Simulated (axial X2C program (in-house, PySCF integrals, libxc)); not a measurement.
Relativistic diatomic calculation for InRh

- system: InRh, single determinant with Ω = 3.
- method: PBE0, two-component X2C with atomic mean-field Coulomb and Gaunt terms, In dyall-cv3z, Rh dyall-cv3z (cores contracted) (axial X2C program (in-house, PySCF integrals, libxc))

Input file:
```
{"zs": [49, 45], "q": 0, "bas": ["dyall-cv3z", "dyall-cv3z"], "levels": ["PBE0", "HF", "BP86"], "cc": true, "r0": 2.67, "thr": -1.0, "nmax": 90, "npts": 10, "nst": 2, "ntry": 6}
```

The line is the task of a batch: nuclear charges, charge, bases, the levels to run, a first guess of the distance and further settings. This report covers PBE0 with spin-orbit coupling. The log is that of the reference distance 2.518 Å, started from orbitals converged before.

Hardware: 1 thread of AMD EPYC (Zen 4), 64 GiB of memory available, shared host.

The run was one of a batch that the task file lists, launched with:
```bash
python <driver script> task.json out
```

Output:
```
two-component X2C + atomic mean field  PBE0
basis functions 279  fitting functions 1321  grid points 5804
iter        total energy     max residual
   1     -10659.654886937     1.44e-05
   2     -10659.654886936     3.33e-05
   3     -10659.654886972     9.14e-06
   4     -10659.654886990     7.60e-06
   5     -10659.654887008     2.75e-06
   6     -10659.654887009     8.24e-07
converged
one-electron -15606.99389831  Coulomb 4790.19284084  exact exchange -73.99377887  xc functional -226.55819311  nuclear repulsion 463.39783562  atomic mean-field constant -5.69969318
```

The points of the curve:

```tsv
R (Å)	E (hartree)	dipole (D; origin at the first atom, positive when the second is positive)	highest filled (eV)	lowest empty (eV)
2.367	−10659.651390	−0.22	−4.63	−2.40
2.442	−10659.654320	−0.29	−4.64	−2.39
2.518	−10659.654887	−0.37	−4.64	−2.37
2.606	−10659.653546	−0.49	−4.63	−2.33
2.694	−10659.650869	−0.62	−4.62	−2.28
```

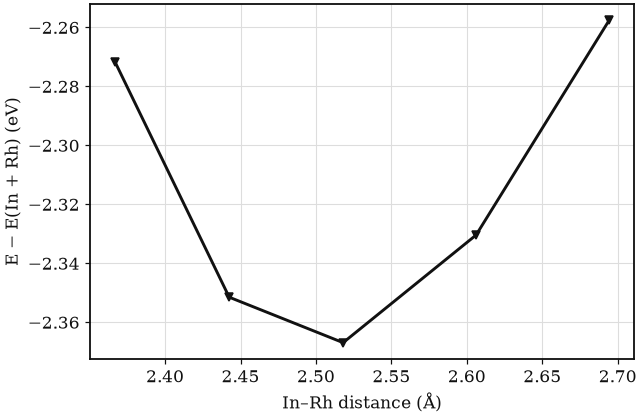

Fig. 1: Energy at 5 bond lengths, for one set of occupations held fixed; the line joins the points. A polynomial of degree 3 through 5 points gives rₑ = 2.502 Å, ωₑ = 203.9 cm⁻¹ and Bₑ = 0.04960 cm⁻¹. The minimum lies 2.37 eV below In + Rh, each computed as one determinant at the same level.

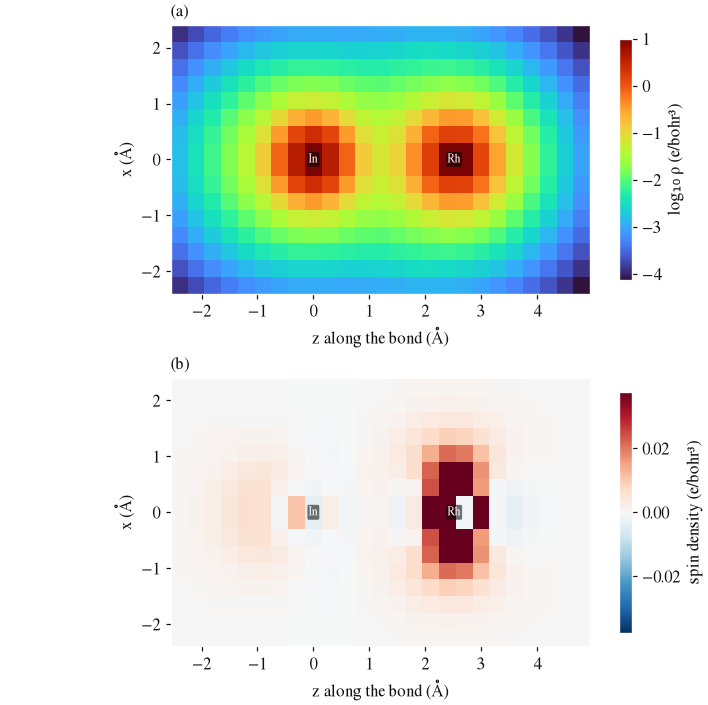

Fig. 2: (a) electron density on a logarithmic scale; (b) spin density, in a plane that holds the axis, at 2.52 Å, on points 0.3 Å apart (one half computed, the other mirrored); the structure near the nuclei is finer than these points.

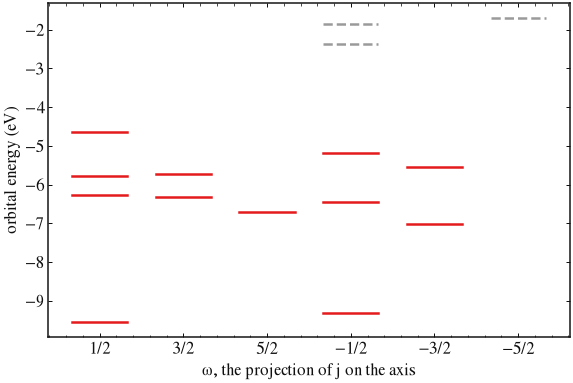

Fig. 3: Orbital energies near the frontier at 2.52 Å, filled (solid) and empty (dashed). The highest filled spinor (1/2; 54 % In p, 38 % Rh s) lies at −4.64 eV, the lowest empty one (−1/2; 43 % In p, 41 % Rh s) at −2.37 eV.

Key numbers:

- outcome: converged
- bond length rₑ: 2.502 Å
- ωₑ: 203.9 cm⁻¹
- energy at the minimum: −10659.65492 hartree
- depth below the fragments: 2.37 eV
- wall time: 9 s

Notes:

To bear in mind: 5 of the 10 points asked for were kept.
